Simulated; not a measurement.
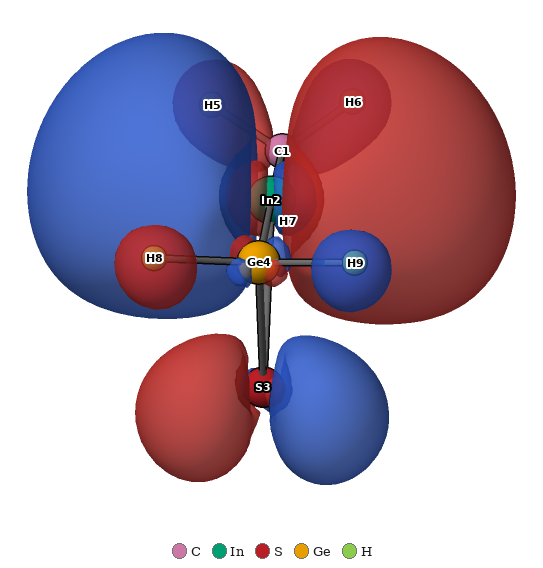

Figure. CH$_{5}$GeInS. The LUMO at ±0.06 Å⁻³ᐟ² (blue and red are the two phases), seen at an oblique angle.

Geometry: PBE0-D4/def2-TZVP; core potentials replace the inner electrons of In.

All numbers below come from RKS PBE0-D4/def2-TZVPP.

| atom | x (Å) | y (Å) | z (Å) |
| --- | --- | --- | --- |
| C | -0.0570 | 1.7564 | -1.4005 |
| In | -0.1776 | 0.0984 | -0.0740 |
| S | 1.7704 | -1.1137 | 0.8679 |
| Ge | -0.2552 | -1.8592 | 1.4875 |
| H | -0.5213 | 1.4911 | -2.3502 |
| H | -0.5876 | 2.6054 | -0.9700 |
| H | 0.9906 | 2.0097 | -1.5559 |
| H | -0.5932 | -3.2823 | 1.0089 |
| H | -0.5691 | -1.7058 | 2.9864 |

Question: Where does this orbital lie, and at what energy?

Answer: Its weight (Hirshfeld) is mainly on In2 (about 70 %), S3 (about 10 %) and Ge4 (about 10 %). Its energy is −1.58 eV.

The PBE0-D4/def2-TZVPP single point behind this (9 atoms in its input) took 2.7 s of wall time on 4 threads of Intel Xeon Platinum 8488C. The host was shared with other jobs. The program was a development build.
